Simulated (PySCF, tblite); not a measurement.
# C4H8O: protonation

Wanted: protonation for C4H8O (`CCC(C)=O`).

Computed with tblite 0.8.0 and PySCF 2.14.0 and routines of our own; the level stands in each step. Atoms count from 0.

## 1. The system as given

13 atoms, charge 0, multiplicity 1; geometry from: start built from the parent or by distance geometry.

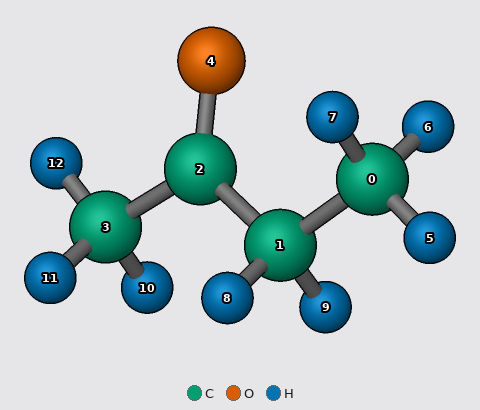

The starting geometry (carbon teal, oxygen orange, hydrogen blue).

## 2. Geometry optimisation with GFN2-xTB

Job settings and geometry (Å):

```
{"job": {"kind": "relax", "xc": "GFN2-xTB", "basis": "xTB"}, "charge": 0, "multiplicity": 1}
C     -1.806300    -0.166100     0.786400
C     -0.412600    -0.565400     0.430500
C      0.484500     0.592600     0.045300
C      1.893000     0.291400    -0.331800
O      0.044700     1.751800     0.005100
H     -2.426000    -1.034600     1.073700
H     -1.836500     0.561000     1.609700
H     -2.297900     0.322200    -0.062500
H     -0.407800    -1.300400    -0.373100
H      0.048800    -1.052900     1.331000
H      2.387600    -0.173000     0.545800
H      1.907600    -0.420900    -1.157700
H      2.412100     1.195400    -0.573600
```

The run is started by

```console
$ OMP_NUM_THREADS=1 python redox_run.py task.json out
```

The driver reads the jobs from task.json and runs them one after another.

Log:

```text
step      E/eV     max force
  0    -454.23782    2.957
  1    -454.28816    3.320
  2    -454.34659    0.543
  3    -454.35118    0.179
  4    -454.35367    0.193
  5    -454.35589    0.223
  6    -454.35669    0.111
  7    -454.35708    0.053
  8    -454.35738    0.074
  9    -454.35765    0.068
 10    -454.35791    0.050
 11    -454.35816    0.053
 12    -454.35837    0.055
 13    -454.35853    0.044
 14    -454.35863    0.025
 15    -454.35871    0.040
 16    -454.35877    0.042
 17    -454.35882    0.026
 18    -454.35885    0.015
 19    -454.35886    0.013
 20    -454.35888    0.017
 21    -454.35890    0.013
 22    -454.35891    0.012
 23    -454.35893    0.012
 24    -454.35895    0.013
 25    -454.35896    0.010
 26    -454.33543    0.753
 27    -454.35275    0.351
 28    -454.35863    0.226
 29    -454.35934    0.133
 30    -454.35969    0.073
 31    -454.35977    0.029
 32    -454.35984    0.028
 33    -454.35987    0.023
 34    -454.35989    0.012
 35    -454.35990    0.009
```

Relaxation path: (not every step is listed) (the energy doesn't fall at every step)

```tsv
step	energy from step 0 (eV)	largest force (eV/Å)
0	0.0000	2.9570
1	-0.0503	3.3202
2	-0.1088	0.5430
3	-0.1134	0.1791
4	-0.1159	0.1935
5	-0.1181	0.2230
6	-0.1189	0.1111
7	-0.1193	0.0526
8	-0.1196	0.0743
10	-0.1201	0.0498
12	-0.1205	0.0549
14	-0.1208	0.0247
16	-0.1209	0.0422
18	-0.1210	0.0147
20	-0.1211	0.0170
22	-0.1211	0.0116
24	-0.1211	0.0131
26	-0.0976	0.7527
28	-0.1208	0.2261
30	-0.1219	0.0733
31	-0.1220	0.0292
32	-0.1220	0.0276
33	-0.1221	0.0233
34	-0.1221	0.0124
35	-0.1221	0.0087
```

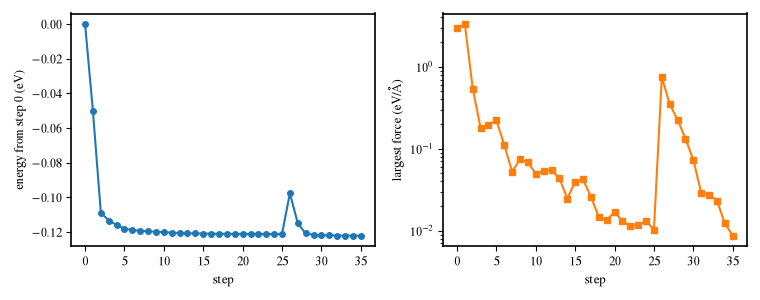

Energy and force, step by step.

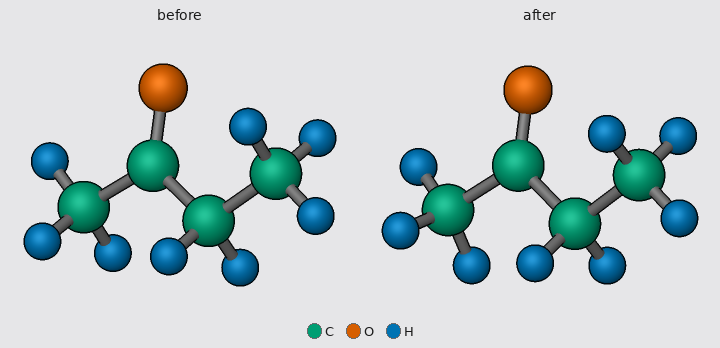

The geometry before (left) and after (right).

Distances of close pairs at the start and the end, largest changes first:

```tsv
bond	before (Å)	after (Å)	change (Å)
C2–O4	1.240	1.203	-0.037
C0–C1	1.493	1.523	+0.030
C1–H9	1.123	1.093	-0.030
C3–H10	1.109	1.087	-0.023
C2–C3	1.489	1.511	+0.022
C0–H5	1.105	1.087	-0.018
C3–H12	1.070	1.087	+0.016
C0–H6	1.099	1.087	-0.012
```

The final coordinates are the input of the step that follows.

## 3. Infrared spectrum with GFN2-xTB

Job settings and geometry (Å):

```
{"job": {"kind": "ir", "xc": "GFN2-xTB", "basis": "xTB"}, "charge": 0, "multiplicity": 1}
C     -1.833816    -0.167411     0.752828
C     -0.383675    -0.554910     0.497153
C      0.456764     0.626939     0.056724
C      1.870720     0.272355    -0.340394
O      0.036684     1.753938     0.017306
H     -2.408665    -1.029163     1.082238
H     -1.883846     0.604211     1.516609
H     -2.281567     0.229899    -0.154501
H     -0.319048    -1.331092    -0.269115
H      0.064882    -0.961347     1.407741
H      2.325289    -0.389377     0.392072
H      1.850430    -0.244945    -1.298028
H      2.465287     1.175861    -0.444283
```

Log:

```text
mode    cm-1     km/mol
  1      30.8      0.21
  2      74.8      0.14
  3     177.6      0.10
  4     234.1      4.57
  5     395.1      2.83
  6     476.0      0.25
  7     581.2      8.54
  8     771.9      8.71
  9     812.3      8.30
 10     935.0     20.36
 11     973.5     11.61
 12    1039.3     12.43
 13    1083.3      9.31
 14    1111.0      0.97
 15    1155.4    125.45
 16    1228.9      0.62
 17    1318.1     32.79
 18    1369.9     30.64
 19    1410.5      5.28
 20    1441.3      4.23
 21    1454.9     14.93
 22    1464.0      8.78
 23    1488.4      2.85
 24    1499.4      4.26
 25    1780.7    312.54
 26    2956.2     19.53
 27    2974.5     19.89
 28    3022.4      9.87
 29    3041.5     32.11
 30    3042.1     16.57
 31    3048.0     28.96
 32    3054.5     18.34
 33    3058.5     16.40
ZPE 290.125  H(298)-E 310.321  G(298)-E 211.477 kJ/mol  S 331.53 J/(mol K)
```

The strongest bands and the atoms that carry them (share of the mass-weighted mode):

```tsv
cm⁻¹	km/mol	atoms
935	20.4	H11 25 %, H8 12 %, H9 11 %, C3 11 %
1155	125.5	C2 48 %, H12 16 %, C3 11 %
1318	32.8	C1 34 %, H8 27 %, H9 21 %
1370	30.6	H11 30 %, H10 28 %, H12 22 %, C3 20 %
1781	312.5	C2 62 %, O4 37 %
2974	19.9	H8 71 %, H9 23 %
3042	32.1	H5 86 %
3048	29.0	H7 62 %, H6 29 %
```

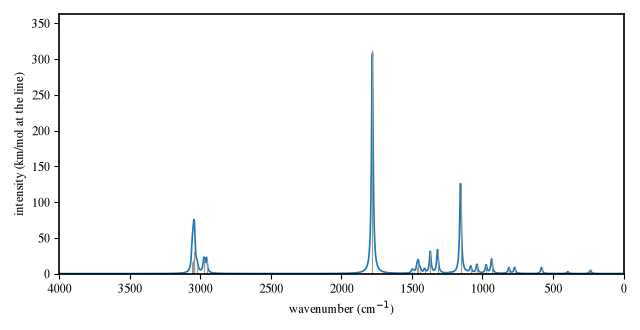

The infrared spectrum from these modes, unscaled. Lines are broadened to a width of 14 cm⁻¹ (Lorentzian).

## 4. Relaxing the molecule at PBE0-D3(BJ)/def2-SVP

The job, as its differences from that of step 3:

```diff
@@ -1,2 +1,2 @@
-{"job": {"kind": "ir", "xc": "GFN2-xTB", "basis": "xTB"}, "charge": 0, "multiplicity": 1}
+{"job": {"xc": "PBE0", "basis": "def2-SVP", "d3": "d3bj", "grid": 1, "kind": "geom"}, "charge": 0, "multiplicity": 1}
 C     -1.833816    -0.167411     0.752828
```

Log:

```text
step   0  E = -232.03145819  max force = 0.014899
step   1  E = -232.03276710  max force = 0.003435
step   2  E = -232.03279491  max force = 0.000214
step   3  E = -232.03279527  max force = 0.000195
optimisation converged
```

Wall time 15 s (1 thread of Arm Neoverse V1, shared host); peak memory 0.46 GiB.

Relaxation path:

```tsv
step	energy from step 0 (eV)	largest force component (eV/Å)
0	0.0000	0.7661
1	-0.0356	0.1766
2	-0.0364	0.0110
3	-0.0364	0.0100
```

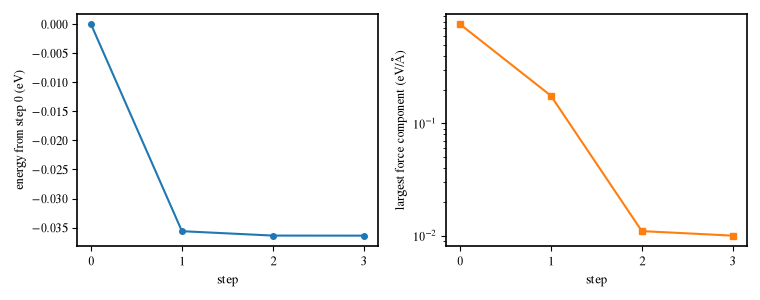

Energy and largest force along the relaxation.

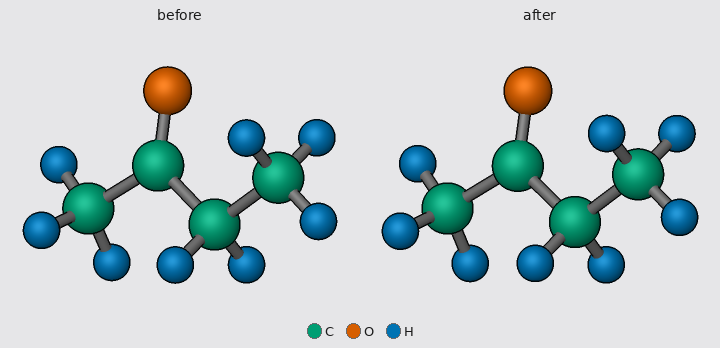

Before and after, at one scale.

Close pairs (by a distance rule), those that changed most:

```tsv
bond	before (Å)	after (Å)	change (Å)
C3–H10	1.087	1.101	+0.014
C3–H11	1.089	1.102	+0.014
C0–H7	1.087	1.100	+0.013
C0–H5	1.087	1.099	+0.012
C1–H9	1.093	1.106	+0.012
C0–H6	1.087	1.099	+0.012
C1–H8	1.093	1.105	+0.012
C3–H12	1.087	1.097	+0.011
```

The end geometry stands in the next job.

```tsv
at the end point	value
point group (found at 0.08 Å tolerance)	C1
rotational constants (GHz, main isotopes)	9.596, 3.620, 2.767
dipole moment (D)	2.72
```

## 5. Single point (C₄H₈O): PBE0-D3(BJ)/def2-TZVP

Geometry: PBE0-D3(BJ)/def2-SVP.

Job settings and geometry (Å):

```
{"job": {"kind": "sp", "xc": "PBE0", "basis": "def2-TZVP", "d3": "d3bj", "grid": 2}, "charge": 0, "multiplicity": 1}
C     -1.846548    -0.139527     0.748374
C     -0.409881    -0.546371     0.491885
C      0.478746     0.606420     0.070095
C      1.888944     0.254674    -0.339305
O      0.077808     1.745312     0.056319
H     -2.448296    -0.996667     1.083179
H     -1.898017     0.645347     1.516078
H     -2.306885     0.272378    -0.161397
H     -0.336723    -1.335842    -0.277288
H      0.048772    -0.992353     1.393687
H      2.362562    -0.419639     0.390411
H      1.868549    -0.278965    -1.303555
H      2.482041     1.170958    -0.450339
```

Log:

```text
coarse grid: 10392 points
cycle   1  E = -232.1632714414  dE =  4.616e-01  |g| = 8.108e-01  |ddm| = 2.500e+00
cycle   2  E = -231.7683118274  dE =  3.950e-01  |g| = 1.644e+00  |ddm| = 5.944e+00
cycle   3  E = -232.2909633440  dE = -5.227e-01  |g| = 1.736e-01  |ddm| = 5.199e+00
cycle   4  E = -232.2975276382  dE = -6.564e-03  |g| = 5.691e-02  |ddm| = 1.542e-01
cycle   5  E = -232.2982554700  dE = -7.278e-04  |g| = 8.254e-03  |ddm| = 4.228e-02
cycle   6  E = -232.2982682390  dE = -1.277e-05  |g| = 3.282e-03  |ddm| = 9.451e-03
cycle   7  E = -232.2982705374  dE = -2.298e-06  |g| = 8.024e-04  |ddm| = 4.981e-03
final grid: 99016 points
cycle   8  E = -232.2888658403  dE = -4.129e-05  |g| = 1.130e-02  |ddm| = 5.500e-02
cycle   9  E = -232.2888055747  dE =  6.027e-05  |g| = 2.120e-02  |ddm| = 2.441e-02
cycle  10  E = -232.2888899991  dE = -8.442e-05  |g| = 2.256e-03  |ddm| = 1.958e-02
cycle  11  E = -232.2888910434  dE = -1.044e-06  |g| = 1.774e-04  |ddm| = 2.775e-03
cycle  12  E = -232.2888910504  dE = -6.995e-09  |g| = 6.128e-05  |ddm| = 2.349e-04
converged SCF energy = -232.2888910504
```

Wall time 7.2 s (1 thread of Arm Neoverse V1, shared host); peak memory 0.61 GiB.

## 6. Relaxing the molecule with GFN2-xTB

This step treats C₄H₉O+, `CCC(C)=[OH+]`.

Job settings and geometry (Å):

```
{"job": {"kind": "relax", "xc": "GFN2-xTB", "basis": "xTB"}, "charge": 1, "multiplicity": 1}
C     -1.830300    -0.145600     0.743100
C     -0.420600    -0.537700     0.468900
C      0.496200     0.598800     0.073300
C      1.886500     0.269300    -0.359900
O      0.074600     1.741500     0.067700
H     -2.459300    -0.998400     1.074400
H     -1.897600     0.651200     1.505100
H     -2.295400     0.281400    -0.156400
H     -0.327700    -1.342700    -0.278500
H      0.039400    -0.995000     1.399000
H      2.355600    -0.423600     0.383500
H      1.860100    -0.285700    -1.303700
H      2.470900     1.173300    -0.433700
H     -0.237900     2.081800     0.919900
```

Log:

```text
step      E/eV     max force
  0    -455.30836    5.236
  1    -455.52798    2.945
  2    -455.63262    1.541
  3    -455.72265    1.657
  4    -455.82041    2.355
  5    -455.93499    2.817
  6    -456.02326    1.396
  7    -456.10579    0.471
  8    -456.12656    0.447
  9    -456.14159    0.320
 10    -456.15084    0.340
 11    -456.16678    0.272
 12    -456.17397    0.230
 13    -456.18243    0.216
 14    -456.18750    0.171
 15    -456.19093    0.126
 16    -456.19286    0.112
 17    -456.19444    0.113
 18    -456.19561    0.087
 19    -456.19644    0.085
 20    -456.19715    0.081
 21    -456.19809    0.081
 22    -456.19937    0.126
 23    -456.20067    0.104
 24    -456.20166    0.072
 25    -456.20243    0.078
 26    -456.20310    0.068
 27    -456.20371    0.071
 28    -456.20429    0.072
 29    -456.20491    0.078
 30    -456.20560    0.062
 31    -456.20631    0.084
 32    -456.20692    0.090
 33    -456.20746    0.082
 34    -456.20804    0.075
 35    -456.20870    0.074
 36    -456.20932    0.067
 37    -456.20978    0.059
 38    -456.21014    0.055
 39    -456.21052    0.048
 40    -456.21095    0.069
 41    -456.21133    0.060
 42    -456.21162    0.054
 43    -456.21189    0.059
 44    -456.21220    0.049
 45    -456.21256    0.045
 46    -456.21289    0.045
 47    -456.21314    0.051
 48    -456.21338    0.049
 49    -456.21367    0.049
 50    -456.21403    0.052
 51    -456.21438    0.043
 52    -456.21468    0.037
 53    -456.21494    0.044
 54    -456.21518    0.038
 55    -456.21538    0.034
 56    -456.21552    0.037
 57    -456.21563    0.028
 58    -456.21573    0.025
 59    -456.21585    0.024
 60    -456.21600    0.033
 61    -456.21618    0.050
 62    -456.21640    0.064
 63    -456.21667    0.046
 64    -456.21699    0.057
 65    -456.21736    0.057
 66    -456.21781    0.065
 67    -456.21842    0.082
 68    -456.21906    0.084
 69    -456.21969    0.086
 70    -456.22012    0.067
 71    -456.22065    0.068
 72    -456.22110    0.070
 73    -456.22140    0.042
 74    -456.22168    0.044
 75    -456.22196    0.043
 76    -456.22227    0.058
 77    -456.22253    0.056
 78    -456.22264    0.049
 79    -456.22272    0.020
 80    -456.22277    0.015
 81    -456.22286    0.019
 82    -456.22291    0.016
 83    -456.22297    0.015
 84    -456.22300    0.018
 85    -456.22304    0.021
 86    -456.22309    0.021
 87    -456.22316    0.022
 88    -456.22324    0.024
 89    -456.22325    0.040
 90    -456.22334    0.026
 91    -456.22338    0.024
 92    -456.22349    0.021
 93    -456.22356    0.020
 94    -456.22376    0.028
 95    -456.22398    0.038
 96    -456.22352    0.116
 97    -456.22425    0.047
 98    -456.22435    0.037
 99    -456.22450    0.097
100    -456.22489    0.028
101    -456.22507    0.019
102    -456.22531    0.015
103    -456.22533    0.013
104    -456.22536    0.008
```

Along the way: (not every step is listed)

```tsv
step	energy from step 0 (eV)	largest force (eV/Å)
0	0.0000	5.2359
1	-0.2196	2.9451
2	-0.3243	1.5408
3	-0.4143	1.6566
4	-0.5120	2.3553
5	-0.6266	2.8173
6	-0.7149	1.3961
7	-0.7974	0.4709
8	-0.8182	0.4475
17	-0.8861	0.1130
26	-0.8947	0.0684
35	-0.9003	0.0736
44	-0.9038	0.0490
53	-0.9066	0.0436
62	-0.9080	0.0635
71	-0.9123	0.0684
80	-0.9144	0.0149
89	-0.9149	0.0401
98	-0.9160	0.0371
99	-0.9161	0.0968
100	-0.9165	0.0281
101	-0.9167	0.0192
102	-0.9169	0.0145
103	-0.9170	0.0135
104	-0.9170	0.0078
```

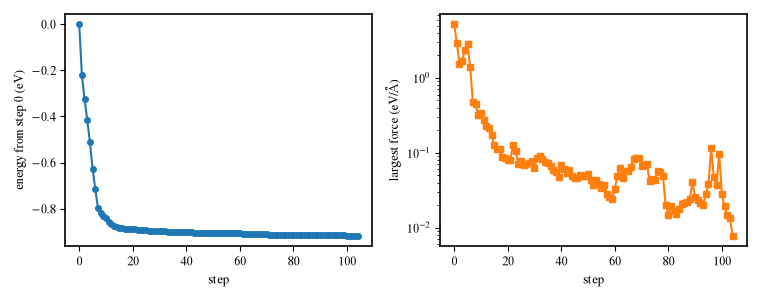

Energy and force, step by step.

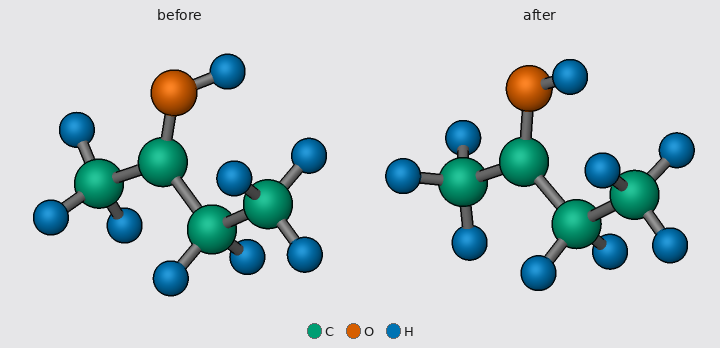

The geometry before (left) and after (right).

Close pairs (by a distance rule), those that changed most:

```tsv
bond	before (Å)	after (Å)	change (Å)
C2–O4	1.218	1.269	+0.051
C1–C2	1.513	1.468	-0.045
C0–C1	1.489	1.525	+0.036
C1–H9	1.134	1.098	-0.036
C3–H10	1.119	1.086	-0.034
C2–C3	1.493	1.463	-0.030
C0–H5	1.110	1.086	-0.024
C0–H6	1.105	1.089	-0.015
```

The next job starts from the end point, and lists it.

## 7. Harmonic vibrations with GFN2-xTB

Job settings and geometry (Å):

```
{"job": {"kind": "ir", "xc": "GFN2-xTB", "basis": "xTB"}, "charge": 1, "multiplicity": 1}
C     -1.794269    -0.068293     0.851393
C     -0.371934    -0.526280     0.545880
C      0.534881     0.528067     0.077174
C      1.910940     0.219337    -0.310474
O      0.161647     1.737757    -0.014376
H     -2.382628    -0.919941     1.180405
H     -1.818700     0.664338     1.657307
H     -2.286287     0.335679    -0.032445
H     -0.371740    -1.334306    -0.196498
H      0.082495    -0.983593     1.434885
H      2.212110    -0.785674    -0.031829
H      2.007911     0.327917    -1.396025
H      2.601105     0.960106     0.098705
H     -0.771149     1.913405     0.238467
```

Log:

```text
mode    cm-1     km/mol
  1      31.9      3.17
  2     120.7     13.06
  3     245.7      0.52
  4     261.2      1.83
  5     397.1      3.39
  6     454.0      8.95
  7     533.2     14.90
  8     661.5     53.15
  9     781.7    150.76
 10     835.9     12.09
 11     914.5     11.72
 12    1006.5      3.34
 13    1027.5     20.05
 14    1044.2     27.01
 15    1061.8     63.96
 16    1100.4      8.84
 17    1169.2      0.42
 18    1227.6     82.25
 19    1316.2    437.74
 20    1333.2    115.58
 21    1368.6     27.84
 22    1373.0     39.27
 23    1421.4     19.36
 24    1435.7     51.90
 25    1475.2     27.29
 26    1500.2     19.23
 27    1507.2    316.56
 28    2908.0     11.87
 29    2947.0     21.06
 30    2953.9     30.53
 31    3007.9     30.27
 32    3026.8      3.24
 33    3033.7      8.46
 34    3077.7      2.51
 35    3079.3      0.43
 36    3220.8    196.95
ZPE 316.175  H(298)-E 336.309  G(298)-E 238.107 kJ/mol  S 329.37 J/(mol K)
```

Which atoms move in the most intense modes:

```tsv
cm⁻¹	km/mol	atoms
662	53.1	H13 49 %
782	150.8	H13 37 %, H9 11 %, H8 10 %
1062	64.0	H13 24 %, H8 14 %, C1 13 %, O4 13 %
1228	82.2	H8 21 %, C2 17 %, H9 16 %, H13 13 %
1316	437.7	H8 21 %, H9 21 %, H12 16 %, H11 12 %
1333	115.6	H12 30 %, H11 27 %, H8 11 %, H9 10 %
1507	316.6	C2 59 %, O4 24 %
3221	196.9	H13 94 %
```

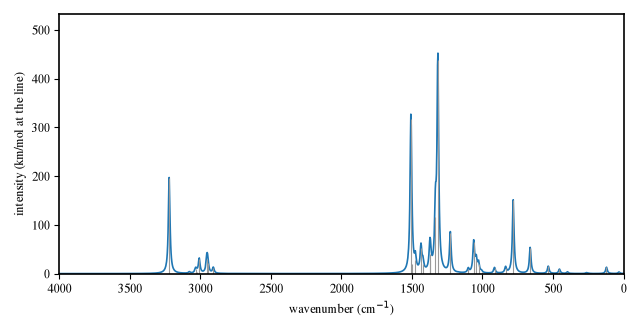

The infrared spectrum from these modes, unscaled. Lines are broadened to a width of 14 cm⁻¹ (Lorentzian).

## 8. Geometry optimisation at PBE0-D3(BJ)/def2-SVP

This step treats C₄H₉O+, `CCC(C)=[OH+]`.

The job, as its differences from that of step 7:

```diff
@@ -1,2 +1,2 @@
-{"job": {"kind": "ir", "xc": "GFN2-xTB", "basis": "xTB"}, "charge": 1, "multiplicity": 1}
+{"job": {"xc": "PBE0", "basis": "def2-SVP", "d3": "d3bj", "grid": 1, "kind": "geom"}, "charge": 1, "multiplicity": 1}
 C     -1.794269    -0.068293     0.851393
```

Log:

```text
step   0  E = -232.36309862  max force = 0.019152
step   1  E = -232.36474992  max force = 0.004686
step   2  E = -232.36459618  max force = 0.002764
step   3  E = -232.36485483  max force = 0.001630
step   4  E = -232.36485473  max force = 0.001374
step   5  E = -232.36488775  max force = 0.000304
step   6  E = -232.36489687  max force = 0.000133
optimisation converged
```

It took 30 s on 1 thread of Arm Neoverse V1, shared host; peak memory 0.61 GiB.

Along the way: (the energy doesn't fall at every step)

```tsv
step	energy from step 0 (eV)	largest force component (eV/Å)
0	0.0000	0.9848
1	-0.0449	0.2410
2	-0.0408	0.1421
3	-0.0478	0.0838
4	-0.0478	0.0707
5	-0.0487	0.0156
6	-0.0489	0.0068
```

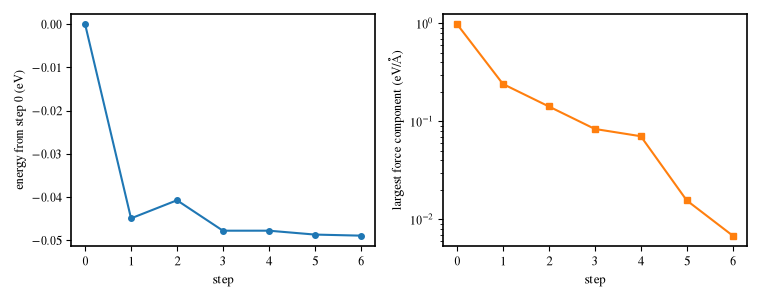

Energy and force, step by step.

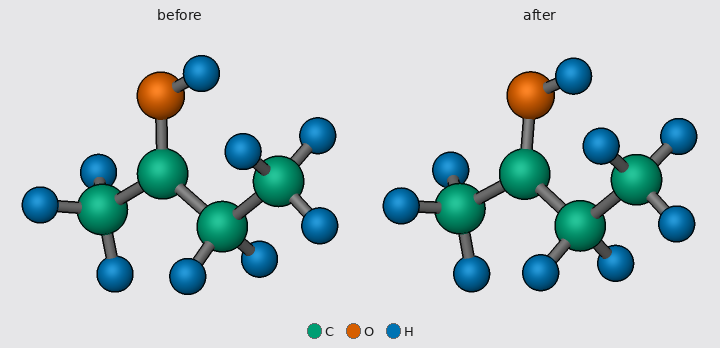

The geometry before (left) and after (right).

Distances of close pairs at the start and the end, largest changes first:

```tsv
bond	before (Å)	after (Å)	change (Å)
C0–H6	1.089	1.103	+0.014
C3–H11	1.095	1.108	+0.013
C0–H7	1.089	1.102	+0.012
C0–H5	1.086	1.098	+0.012
C1–H9	1.098	1.110	+0.012
C3–H10	1.086	1.097	+0.011
C1–H8	1.097	1.107	+0.009
C0–C1	1.525	1.517	-0.009
```

The final coordinates are the input of the step that follows.

```tsv
at the end point	value
point group (found at 0.08 Å tolerance)	C1
rotational constants (GHz, main isotopes)	9.374, 3.582, 2.728
```

(Continued in part 2 of 4.)
